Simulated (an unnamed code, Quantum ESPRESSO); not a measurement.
# Lattice dynamics of BP (F-43m) in two programs, part 3 of 4

Aim: the phonon dispersion of BP (F-43m), checked by a second program.

Quantum ESPRESSO 7.5; DFT LDA, scalar-relativistic, plane waves, GBRV ultrasoft pseudopotentials.

So far, highest optical zone-centre mode (no LO-TO term) (cm⁻¹): step 9 (zone-centre analysis) 821. The relaxed cell has a = 4.493 Å (conventional setting).

## Step 10: Sum rules set otherwise: a sum rule for molecules or wires on a crystal

This rule also removes rotations, which suits wires and not a crystal; it is tried to see the harm.

dynmat.in reads:

```
 &input
    fildyn='x.dyn1',
    asr='one-dim',
    fileig='dynmat.eig',
    lperm=.true.,
 /
```

The run is started by

```
dynmat.x -in dynmat.in > dynmat.out
```

The program printed:

```text
[banner, memory and clock lines left out]
Program DYNMAT v.7.5

     Reading Dynamical Matrix from file x.dyn1
     ...Force constants read
     ...epsilon and Z* read
asr rotation axis in 1D system=    3
     Acoustic Sum Rule: || Z*(ASR) - Z*(orig)|| =    8.858058E-01
     Acoustic Sum Rule: ||dyn(ASR) - dyn(orig)||=    8.169621E-01
     A direction for q was not specified:TO-LO splitting will be absent

     Polarizability (A^3 units)
     multiply by 0.260428 for Clausius-Mossotti correction
        15.376958   -0.000000    0.000000
        -0.000000   15.376958   -0.000000
         0.000000   -0.000000   15.376958

     IR activities are in (D/A)^2/amu units

# mode   [cm-1]    [THz]      IR
    1     -0.00   -0.0000    0.0000
    2      0.00    0.0000    0.0000
    3      0.00    0.0000    0.0000
    4      0.00    0.0000    0.0000
    5    820.67   24.6031    1.1183
    6    820.67   24.6031    1.1183

Electronic dielectric permittivity tensor (relative, adimensional)
         9.519515   -0.000000    0.000000
        -0.000000    9.519515   -0.000000
         0.000000   -0.000000    9.519515

 ... with zone-center polar mode contributions
         9.597583   -0.078068   -0.000000
        -0.078068    9.597583    0.000000
        -0.000000    0.000000    9.675651
```

The program raised no error, yet the settings are not those of a careful run.

The fault: a sum rule for molecules or wires on a crystal; 1 optical mode is projected out to zero frequency, as if it were a rotation.

For a crystal the rule has to be 'simple' or 'crystal'.

Zone-centre frequencies as printed; negative means imaginary. Modes:

| mode | frequency (cm⁻¹) |
| --- | --- |
| 1 | 0 |
| 2 | 0 |
| 3 | 0 |
| 4 | 0 |
| 5 | 820.7 |
| 6 | 820.7 |

## Step 11: Sum rules set otherwise (asr crystal)

The rule can be imposed in more than one way; the choices should agree where the raw error is small.

dynmat.in reads:

```
 &input
    fildyn='x.dyn1',
    asr='crystal',
    fileig='dynmat.eig',
    lperm=.true.,
 /
```

The run is started by

```
dynmat.x -in dynmat.in > dynmat.out
```

The program printed:

```text
[banner, memory and clock lines left out]
Program DYNMAT v.7.5

     Reading Dynamical Matrix from file x.dyn1
     ...Force constants read
     ...epsilon and Z* read
     Acoustic Sum Rule: || Z*(ASR) - Z*(orig)|| =    8.843480E-02
     Acoustic Sum Rule: ||dyn(ASR) - dyn(orig)||=    1.743792E-04
     A direction for q was not specified:TO-LO splitting will be absent

     Polarizability (A^3 units)
     multiply by 0.260428 for Clausius-Mossotti correction
        15.376958   -0.000000    0.000000
        -0.000000   15.376958   -0.000000
         0.000000   -0.000000   15.376958

     IR activities are in (D/A)^2/amu units

# mode   [cm-1]    [THz]      IR
    1      0.00    0.0000    0.0000
    2      0.00    0.0000    0.0000
    3      0.00    0.0000    0.0000
    4    820.67   24.6031    1.1183
    5    820.67   24.6031    1.1183
    6    820.67   24.6031    1.1183

Electronic dielectric permittivity tensor (relative, adimensional)
         9.519515   -0.000000    0.000000
        -0.000000    9.519515   -0.000000
         0.000000   -0.000000    9.519515

 ... with zone-center polar mode contributions
         9.675651    0.000000    0.000000
         0.000000    9.675651    0.000000
         0.000000    0.000000    9.675651
```

Zone-centre frequencies as printed; negative means imaginary. Modes:

| mode | frequency (cm⁻¹) |
| --- | --- |
| 1 | 0 |
| 2 | 0 |
| 3 | 0 |
| 4 | 820.7 |
| 5 | 820.7 |
| 6 | 820.7 |

Against the first rule no mode moves by more than 0.1 cm⁻¹.

## Step 12: Modes along a direction of q (1 0 0)

A longitudinal polar mode sets up a macroscopic field that stiffens it; the term hangs on the direction from which q goes to zero.

dynmat.in reads:

```
 &input
    fildyn='x.dyn1',
    asr='simple',
    fileig='dynmat.eig',
    q(1)=1.0,
    q(2)=0.0,
    q(3)=0.0,
 /
```

The run is started by

```
dynmat.x -in dynmat.in > dynmat.out
```

The program printed:

```text
[banner, memory and clock lines left out]
Program DYNMAT v.7.5

     Reading Dynamical Matrix from file x.dyn1
     ...Force constants read
     ...epsilon and Z* read

     Polarizability (A^3 units)
     multiply by 0.260428 for Clausius-Mossotti correction
        15.376958   -0.000000    0.000000
        -0.000000   15.376958   -0.000000
         0.000000   -0.000000   15.376958

     IR activities are in (D/A)^2/amu units

# mode   [cm-1]    [THz]      IR
    1      0.00    0.0000    0.0000
    2      0.00    0.0000    0.0000
    3      0.00    0.0000    0.0000
    4    820.69   24.6037    1.1183
    5    820.69   24.6037    1.1183
    6    827.40   24.8047    1.1183
```

Numbers from this step:

- highest mode moved by the LO-TO term: 827.4 cm⁻¹

Zone-centre frequencies as printed; negative means imaginary. Modes:

| mode | frequency (cm⁻¹) |
| --- | --- |
| 1 | 0 |
| 2 | 0 |
| 3 | 0 |
| 4 | 820.7 |
| 5 | 820.7 |
| 6 | 827.4 |

The field moves one mode, from 821 to 827 cm⁻¹; the others stay.

## Step 13: The dispersion under another sum rule (asr no)

The sum rule corrects the force constants themselves, so it can shift branches at any wavevector, low ones most.

matdyn.in reads:

```
 &input
    asr='no',
    flfrc='x.fc',
    flfrq='x.freq',
    flvec='x.modes',
    q_in_band_form=.true.,
    q_in_cryst_coord=.true.,
 /
8
  0.0000000   0.0000000   0.0000000   8  ! GAMMA
 -0.0000000   0.5000000   0.5000000   8  ! X
 -0.0000000   0.6250000   0.3750000   1  ! U
 -0.3750000   0.3750000   0.0000000   8  ! K
  0.0000000   0.0000000   0.0000000   8  ! GAMMA
  0.0000000   0.5000000   0.0000000   8  ! L
 -0.2500000   0.5000000   0.2500000   8  ! W
 -0.0000000   0.5000000   0.5000000   1  ! X
```

The run is started by

```
matdyn.x -in matdyn.in > matdyn.out
```

The program printed:

```text
[banner, memory and clock lines left out]
Program MATDYN v.7.5

 mass for atomic type   1 not given; uses mass from file x.fc
 mass for atomic type   2 not given; uses mass from file x.fc
```

This step gave:

```
lowest frequency on the path : -5.223 cm⁻¹
```

Matdyn.x, sum rule no. The phonon branches at the labelled points (cm⁻¹):

| point | branch 1 | branch 2 | branch 3 | branch 4 | branch 5 | branch 6 |
| --- | --- | --- | --- | --- | --- | --- |
| Γ | -5 | -5 | -5 | 821 | 821 | 827 |
| X | 310 | 310 | 536 | 729 | 729 | 803 |
| U | 308 | 404 | 479 | 692 | 733 | 807 |
| jump to K | 308 | 404 | 479 | 692 | 733 | 807 |
| Γ | -5 | -5 | -5 | 821 | 821 | 827 |
| L | 222 | 222 | 517 | 774 | 782 | 782 |
| W | 369 | 416 | 444 | 684 | 728 | 800 |
| X | 310 | 310 | 536 | 729 | 729 | 803 |

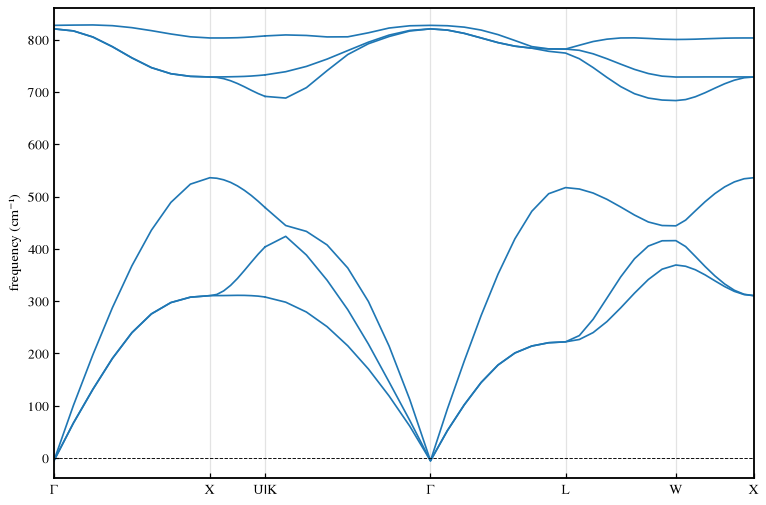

Phonon branches along the path.

At the labelled points the branches move by no more than 5.3 cm⁻¹.

(Part 3 of 4 ends here.)

[Host names and launcher messages were left out of these logs when they were recorded.]

[Logs are printed without paths, hosts, clocks, repeated set-up lines and the standing remarks that a program may print on its own settings, such as how far it seeks lower states.]

[Hosts, paths, dates, database ids (printed as entryN), source tags and the programs' standing remarks are cut or masked in the printed files.]
